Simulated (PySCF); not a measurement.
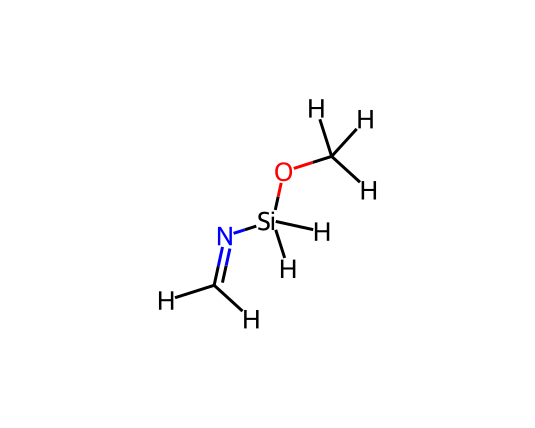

Figure drawn from computed geometries.

2D structure.

**Give its SMILES.**

C=N[SiH2]OC

**Give the formula, hydrogens included.**

C2H7NOSi.

**An optimisation with PBE0-D3(BJ)/def2-SVP gave a structure of which point group?**

C1. Other conformers may differ.

Timing: the PBE0-D3(BJ)/def2-SVP geometry optimisation behind this (12 atoms in its input) took 34 s of wall time on one thread (processor not recorded).
